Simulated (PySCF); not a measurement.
```xyz
23
charge 0, multiplicity 1
Zn    0.8878   -0.0058    0.6264
C     0.2555   -0.0464    2.5260
H    -0.8413    0.0533    2.6060
H     0.7009    0.7673    3.1245
H     0.5326   -0.9896    3.0291
C     2.4720    0.0340   -0.5980
H     2.1818   -0.0253   -1.6618
H     3.1701   -0.7984   -0.4031
H     3.0546    0.9639   -0.4726
N    -0.5618    1.3492   -0.3925
C    -0.5071    2.7789   -0.3546
C    -1.4703    0.7408   -1.0436
C    -1.4791   -0.7281   -1.0452
N    -0.5691   -1.3485   -0.4076
C    -0.5350   -2.7786   -0.3660
H    -0.5660    3.1094    0.6947
H    -1.3078    3.2672   -0.9380
H     0.4739    3.1078   -0.7326
H    -2.2557    1.2746   -1.6070
H    -2.2787   -1.2510   -1.5990
H    -1.3493   -3.2569   -0.9389
H     0.4365   -3.1240   -0.7536
H    -0.5871   -3.1041    0.6855
```

Work out the structure from the coordinates.

It has 23 atoms: 6 carbon, 14 hydrogen, 2 nitrogen and 1 zinc (C₆H₁₄N₂Zn). SMILES: `C/[N]1=C/C=[N](/C)->[Zn]<-1([CH3])[CH3]`. Coordination, clear cases only: 4 C tetrahedral; 2 N trigonal planar; 2 C trigonal planar.

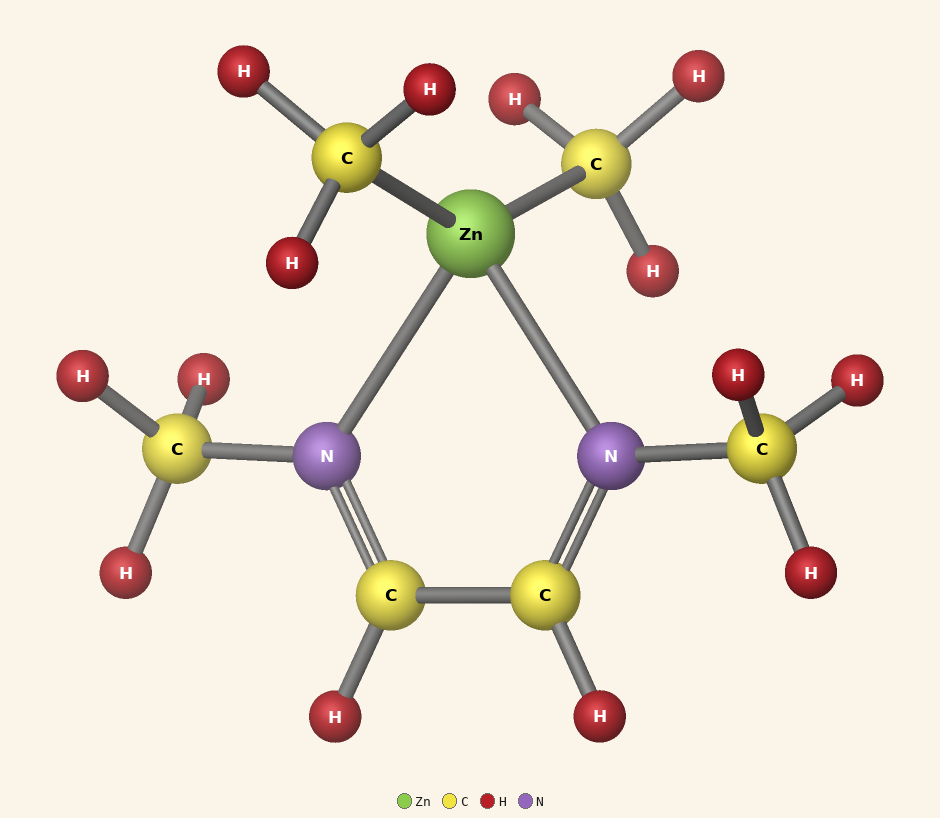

Source: calculation with PySCF.

Timing: the PySCF run behind this (23 atoms in its input) needed 83 s of wall time on 2 threads of Intel Xeon at 2.6 GHz, with a peak memory of 1.4 GiB. The host was shared with other jobs.
